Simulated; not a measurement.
**Geometry relaxation, with input and output: AlCl3 (charge +1)**

- system: AlCl3, charge +1, multiplicity 2
- method: PBE0/def2-SVP, UKS

The geometry comes from this level: PBE0-D4/def2-TZVP. Figures and captions count atoms from 1; the log counts them from 0 in places.

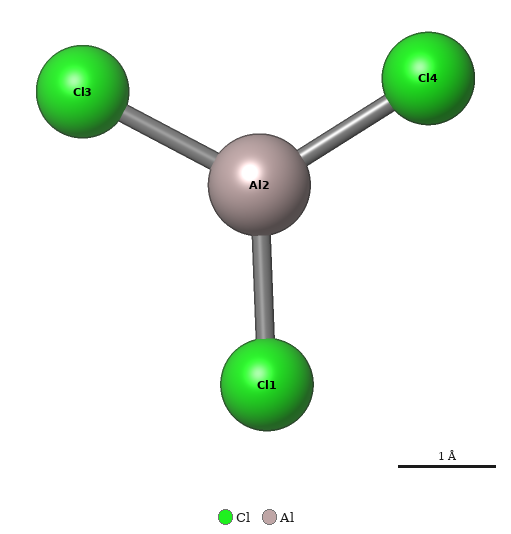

**Figure 1.** The input geometry (ball-and-stick view, seen on its broad side; atoms are numbered from 1 in the order of the input). Sticks mark near contacts. Bond lengths as drawn: Al–Cl 2.07 Å.

Input file
```yaml
crystal:
  periodic: [false, false, false]
  atoms:
    - symbol: Cl
      position_ang: [-1.135050, -0.108440, 1.726210]
    - symbol: Al
      position_ang: [0.000010, 0.000000, -0.000020]
    - symbol: Cl
      position_ang: [1.741960, -1.104030, -0.163630]
    - symbol: Cl
      position_ang: [-0.606920, 1.212480, -1.562570]
basis:
  gaussian:
    orbitals: def2-SVP
total_charge: 1
magnetization:
  spin_polarized: true
  initial_magnetization: 1
hamiltonian:
  xc: pbe0
relax: {}
```

Run on 1 thread of Intel Xeon (Granite Rapids), 96 GiB of memory available, shared host.

Launch command:
```bash
dft run run.yaml --threads 1 --pin off --max-ram 3480MiB --events-out events.jsonl --progress --plain --runs-dir runs
```

Output
```
The last accepted step is kept in runs//last_step.txt (removed where the run ends without a failure and the disk answers)
Functional definition: PBE0
  name "PBE0"
  parameter a = 0.25
  parameter kappa = 0.804
  parameter beta = 0.06672455060314922
  exchange = (1 - a)*pbe_x(kappa = kappa, mu = beta*pi^2/3) + a*exact_x
  correlation = pbe_c(beta = beta)
682 factors; integrals over basis functions are off by at most 2.1e-4 eV
mean field evaluation 1: about -44128.8557 eV, gradient 1.5e1 eV
mean field evaluation 2: about -44129.1899 eV, gradient 1.3e1 eV
mean field evaluation 4: about -44129.9600 eV, gradient 2.3e-1 eV
mean field evaluation 8: about -44129.9629 eV, gradient 9.4e-2 eV
mean field evaluation 16: about -44129.9630 eV, gradient 7.9e-5 eV
mean field -44129.96301450 eV, -1621.7462284198 hartree, gradient 6.2e-7 eV, S^2 0.754977; 4 other end points of the search recorded, 0 dependent functions left out
the calculation of the forces begins
reference -44129.96303869 eV, -1621.7462293084 hartree; 32, 31 occupied and 40, 41 virtual orbitals, 682 factors
relax step   1: F+E_penalty+E_count = -44129.96301450 eV  Δ(F+E_penalty+E_count) = +0.000e0 eV  max|allowed force component| = 2.543e-1 eV/Å  Δτ_max = 0.0000 Å  (77 SCF iters, accepted)
these checks for a lower state are left out or cut short: starts, cluster_reference, orbital_swaps, neighbouring_geometries, increment
682 factors; integrals over basis functions are off by at most 2.2e-4 eV
mean field evaluation 32: about -44129.9703 eV, gradient 1.7e-2 eV
mean field -44129.97026861 eV, -1621.7464950032 hartree, gradient 6.9e-6 eV, S^2 0.755005; 0 other end points of the search recorded, 0 dependent functions left out
[... from here on the field's lines of each further geometry are left out, up to the last ...]
relax step   2: F+E_penalty+E_count = -44129.97026861 eV  Δ(F+E_penalty+E_count) = -7.254e-3 eV  max|allowed force component| = 7.047e-3 eV/Å  Δτ_max = 0.0158 Å  (33 SCF iters, accepted)
relax step   3: F+E_penalty+E_count = -44129.97034760 eV  Δ(F+E_penalty+E_count) = -7.899e-5 eV  max|allowed force component| = 6.912e-2 eV/Å  Δτ_max = 0.0238 Å  (37 SCF iters, accepted)
relax step   4: F+E_penalty+E_count = -44129.97051577 eV  Δ(F+E_penalty+E_count) = -1.682e-4 eV  max|allowed force component| = 2.944e-2 eV/Å  Δτ_max = 0.0019 Å  (33 SCF iters, accepted)
relax step   5: F+E_penalty+E_count = -44129.97069075 eV  Δ(F+E_penalty+E_count) = -1.750e-4 eV  max|allowed force component| = 1.104e-2 eV/Å  Δτ_max = 0.0058 Å  (34 SCF iters, accepted)
relax step   6: F+E_penalty+E_count = -44129.97097836 eV  Δ(F+E_penalty+E_count) = -2.876e-4 eV  max|allowed force component| = 1.419e-2 eV/Å  Δτ_max = 0.0100 Å  (35 SCF iters, accepted)
relax step   7: F+E_penalty+E_count = -44129.95687504 eV  Δ(F+E_penalty+E_count) = +1.410e-2 eV  max|allowed force component| = 3.483e-1 eV/Å  Δτ_max = 0.1953 Å  (44 SCF iters, rejected (line search))
relax step   8: F+E_penalty+E_count = -44129.97517016 eV  Δ(F+E_penalty+E_count) = -4.192e-3 eV  max|allowed force component| = 1.157e-1 eV/Å  Δτ_max = 0.0976 Å  (39 SCF iters, accepted)
relax step   9: F+E_penalty+E_count = -44129.98238521 eV  Δ(F+E_penalty+E_count) = -7.215e-3 eV  max|allowed force component| = 1.684e-1 eV/Å  Δτ_max = 0.0581 Å  (41 SCF iters, accepted)
relax step  10: F+E_penalty+E_count = -44130.01667132 eV  Δ(F+E_penalty+E_count) = -3.429e-2 eV  max|allowed force component| = 4.000e-1 eV/Å  Δτ_max = 0.1029 Å  (45 SCF iters, accepted)
relax step  11: F+E_penalty+E_count = -44130.12430575 eV  Δ(F+E_penalty+E_count) = -1.076e-1 eV  max|allowed force component| = 4.042e-1 eV/Å  Δτ_max = 0.1948 Å  (40 SCF iters, accepted)
relax step  12: F+E_penalty+E_count = -44130.11212448 eV  Δ(F+E_penalty+E_count) = +1.218e-2 eV  max|allowed force component| = 4.128e-1 eV/Å  Δτ_max = 0.1927 Å  (34 SCF iters, rejected (line search))
relax step  13: F+E_penalty+E_count = -44130.15139681 eV  Δ(F+E_penalty+E_count) = -2.709e-2 eV  max|allowed force component| = 3.799e-1 eV/Å  Δτ_max = 0.0953 Å  (34 SCF iters, accepted)
relax step  14: F+E_penalty+E_count = -44130.15667717 eV  Δ(F+E_penalty+E_count) = -5.280e-3 eV  max|allowed force component| = 1.556e-2 eV/Å  Δτ_max = 0.0149 Å  (34 SCF iters, accepted)
the calculation of the forces begins
reference -44130.15678404 eV, -1621.7533493189 hartree; 32, 31 occupied and 40, 41 virtual orbitals, 684 factors
relax step  15: F+E_penalty+E_count = -44130.15676063 eV  Δ(F+E_penalty+E_count) = -8.346e-5 eV  max|allowed force component| = 2.318e-3 eV/Å  Δτ_max = 0.0058 Å  (31 SCF iters, accepted)
```

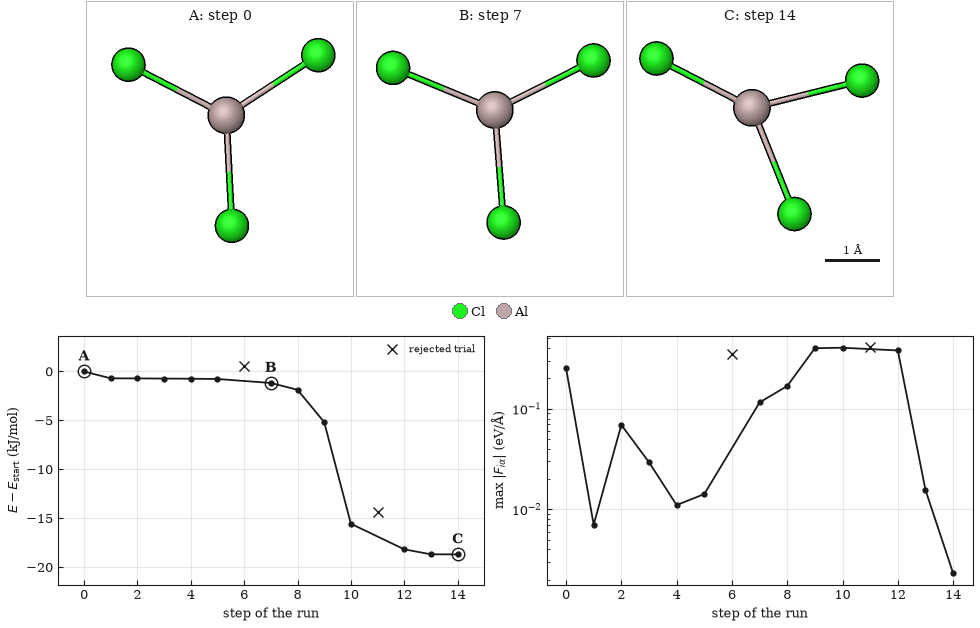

**Figure 2.** Frames of the relaxation (ball-and-stick view, seen at a tilt) above the curves, on which the letters mark them (the first geometry is step 0 here and step 1 in the log).

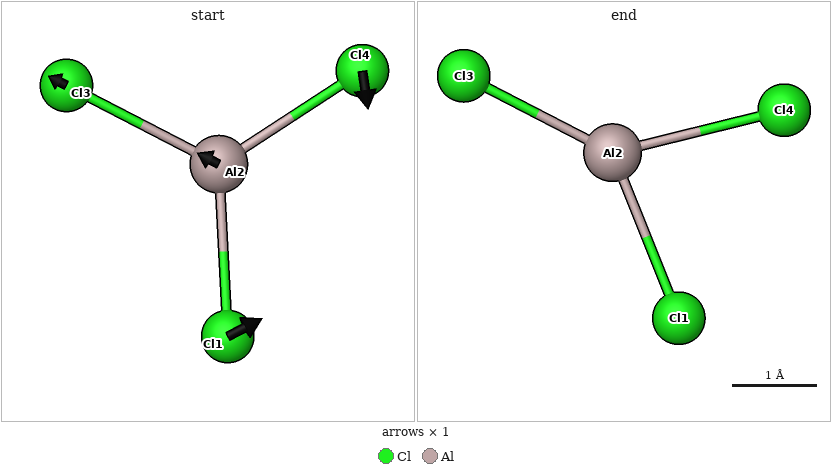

**Figure 3.** Before (left) and after (right) the relaxation, at one scale (ball-and-stick view, seen at a tilt). The black arrows give the displacements, at true length. The energy falls by 18.7 kJ/mol in 14 geometry steps. The largest force component goes from 0.25 to 0.0023 eV/Å. The line search rejected the trial steps at points 6, 11 (counted from 0) and went back. The largest moves after the best rigid fit, 0.48 Å, are those of Cl1 and Cl4. Largest moves by element: Cl 0.48 Å, Al 0.30 Å. Distances before and after: Al2–Cl4 2.069 → 2.139 Å, Al2–Cl3 2.069 → 2.020 Å. Among the angles that change: Cl1–Al2–Cl4 120.0° → 81.9°, Cl1–Al2–Cl3 120.0° → 139.0°. (Atoms are counted from 1 in the order of the input.)

```
684 factors; integrals over basis functions are off by at most 1.9e-4 eV
mean field -44130.15676063 eV, -1621.7533484586 hartree, gradient 1.4e-5 eV, S^2 0.753830; 3 other end points of the search recorded, 0 dependent functions left out
the calculation of the forces begins
reference -44130.15678404 eV, -1621.7533493189 hartree; 32, 31 occupied and 40, 41 virtual orbitals, 684 factors
Total energy: -44130.15678404 eV, -1621.7533493189 hartree
Atom 0 at    -1.317643     0.190998     1.384154 Å, force    -0.001131     0.000079     0.000996 eV/Å
Atom 1 at     0.254629    -0.162354    -0.022582 Å, force     0.002318    -0.001019     0.000192 eV/Å
Atom 2 at     1.953558    -1.244540    -0.170783 Å, force    -0.000742     0.000348    -0.000266 eV/Å
Atom 3 at    -0.890544     1.215906    -1.190799 Å, force    -0.000445     0.000592    -0.000923 eV/Å
Dipole moment:    -0.116138     0.073783     0.009837 e Å
```

Trajectory as extended XYZ (Å, eV, eV/Å), 15 frames, from step=1 to step=15
```
4
Properties=species:S:1:pos:R:3:forces:R:3 step=1 energy=-44129.96302
Cl   -1.1350   -0.1084    1.7262   -0.1659  -0.0158   0.2523
Al    0.0000    0.0000    0.0000    0.0003   0.0000  -0.0005
Cl    1.7420   -1.1040   -0.1636    0.2543  -0.1612  -0.0237
Cl   -0.6069    1.2125   -1.5626   -0.0887   0.1770  -0.2280
4
Properties=species:S:1:pos:R:3:forces:R:3 step=2 energy=-44129.97027
Cl   -1.1437   -0.1093    1.7393   -0.0046  -0.0004   0.0070
Al    0.0000    0.0000   -0.0001    0.0003   0.0000  -0.0004
Cl    1.7552   -1.1125   -0.1648    0.0068  -0.0044  -0.0005
Cl   -0.6116    1.2217   -1.5745   -0.0025   0.0048  -0.0061
4
Properties=species:S:1:pos:R:3:forces:R:3 step=3 energy=-44129.97035
Cl   -1.1358   -0.1081    1.7265   -0.0330  -0.0031   0.0499
Al    0.0091    0.0006   -0.0134    0.0472   0.0032  -0.0691
Cl    1.7586   -1.1248   -0.1452   -0.0206   0.0130   0.0021
Cl   -0.6319    1.2323   -1.5680    0.0064  -0.0131   0.0171
4
Properties=species:S:1:pos:R:3:forces:R:3 step=4 energy=-44129.97052
Cl   -1.1368   -0.1082    1.7281   -0.0106  -0.0009   0.0158
Al    0.0098    0.0007   -0.0144    0.0203   0.0012  -0.0294
Cl    1.7581   -1.1242   -0.1458   -0.0086   0.0034   0.0047
Cl   -0.6312    1.2317   -1.5679   -0.0011  -0.0038   0.0089
4
Properties=species:S:1:pos:R:3:forces:R:3 step=5 energy=-44129.97069
Cl   -1.1356   -0.1079    1.7258    0.0006   0.0003  -0.0015
Al    0.0131    0.0008   -0.0191    0.0080   0.0002  -0.0110
Cl    1.7585   -1.1269   -0.1409   -0.0024  -0.0020   0.0072
Cl   -0.6361    1.2340   -1.5658   -0.0062   0.0015   0.0053
4
Properties=species:S:1:pos:R:3:forces:R:3 step=6 energy=-44129.97098
Cl   -1.1334   -0.1069    1.7210    0.0086   0.0014  -0.0142
Al    0.0185    0.0008   -0.0263   -0.0008  -0.0027   0.0063
Cl    1.7594   -1.1315   -0.1330    0.0055  -0.0088   0.0099
Cl   -0.6444    1.2376   -1.5617   -0.0133   0.0101  -0.0020
4
Properties=species:S:1:pos:R:3:forces:R:3 step=7 energy=-44129.95688 accepted=F
Cl   -1.0863   -0.0960    1.6369    0.2122   0.0333  -0.3483
Al    0.1221    0.0061   -0.1748   -0.1626  -0.0017   0.2200
Cl    1.7740   -1.2249    0.0300   -0.2016   0.1688  -0.0613
Cl   -0.8098    1.3148   -1.4922    0.1520  -0.2004   0.1895
4
Properties=species:S:1:pos:R:3:forces:R:3 step=8 energy=-44129.97517
Cl   -1.1254   -0.0828    1.6632   -0.0431   0.0175   0.0233
Al    0.0689   -0.0090   -0.0742    0.1157  -0.0563  -0.0444
Cl    1.7804   -1.1750   -0.0760   -0.0696   0.0528  -0.0104
Cl   -0.7239    1.2669   -1.5130   -0.0030  -0.0140   0.0314
4
Properties=species:S:1:pos:R:3:forces:R:3 step=9 energy=-44129.98239
Cl   -1.1434   -0.0529    1.6288   -0.0169   0.0512  -0.0778
Al    0.1048   -0.0236   -0.0939    0.1676  -0.1684   0.1066
Cl    1.8006   -1.1941   -0.0655   -0.0929   0.0781  -0.0290
Cl   -0.7620    1.2707   -1.4694   -0.0578   0.0392   0.0002
4
Properties=species:S:1:pos:R:3:forces:R:3 step=10 energy=-44130.01667
Cl   -1.1954    0.0128    1.5692   -0.0240   0.1176  -0.1976
Al    0.1544   -0.0579   -0.0921    0.4000  -0.3890   0.2257
Cl    1.8473   -1.2161   -0.0850   -0.2223   0.1780  -0.0510
Cl   -0.8063    1.2612   -1.3921   -0.1537   0.0933   0.0229
4
Properties=species:S:1:pos:R:3:forces:R:3 step=11 energy=-44130.12431
Cl   -1.2767    0.1344    1.4405    0.1939   0.0739  -0.4042
Al    0.2458   -0.1188   -0.0967    0.0587  -0.2380   0.3906
Cl    1.9259   -1.2585   -0.1062   -0.1483   0.1332  -0.0643
Cl   -0.8949    1.2429   -1.2375   -0.1043   0.0309   0.0779
4
Properties=species:S:1:pos:R:3:forces:R:3 step=12 energy=-44130.11212 accepted=F
Cl   -1.3728    0.2574    1.3275    0.2125  -0.2750   0.2550
Al    0.2798   -0.1920    0.0029    0.0248  -0.0516   0.0665
Cl    2.0019   -1.2583   -0.2090   -0.3525   0.1940   0.0913
Cl   -0.9089    1.1929   -1.1215    0.1152   0.1326  -0.4128
4
Properties=species:S:1:pos:R:3:forces:R:3 step=13 energy=-44130.15140
Cl   -1.3085    0.1912    1.3709   -0.1017   0.0060   0.1249
Al    0.2608   -0.1640   -0.0255   -0.2812   0.2036  -0.0264
Cl    1.9410   -1.2416   -0.1609    0.3799  -0.2377  -0.0405
Cl   -0.8934    1.2143   -1.1845    0.0031   0.0281  -0.0580
4
Properties=species:S:1:pos:R:3:forces:R:3 step=14 energy=-44130.15668
Cl   -1.3141    0.1901    1.3846   -0.0156   0.0030   0.0068
Al    0.2521   -0.1645   -0.0273    0.0100   0.0053   0.0056
Cl    1.9530   -1.2436   -0.1664    0.0104  -0.0099  -0.0075
Cl   -0.8911    1.2181   -1.1909   -0.0048   0.0016  -0.0049
4
Properties=species:S:1:pos:R:3:forces:R:3 step=15 energy=-44130.15676
Cl   -1.3176    0.1910    1.3842   -0.0011   0.0001   0.0010
Al    0.2546   -0.1624   -0.0226    0.0023  -0.0010   0.0002
Cl    1.9536   -1.2445   -0.1708   -0.0007   0.0003  -0.0003
Cl   -0.8905    1.2159   -1.1908   -0.0004   0.0006  -0.0009
```

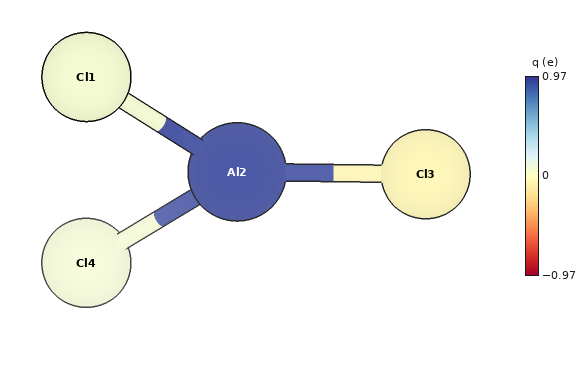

**Figure 4.** Mulliken charges, as the colour of each atom (ball-and-stick view, seen at an oblique angle; atoms are numbered from 1 in the order of the input). By element: Cl −0.06 to +0.07 and Al +0.92 e.

Key numbers

- outcome: converged
- total energy: −1621.753349 hartree
- basis functions: 72
- largest force: 0.003 eV/Å
- ⟨S²⟩: 0.754
- SCF solution under orbital rotations: stable
- wall time: 42 s
- peak memory: 0.21 GiB
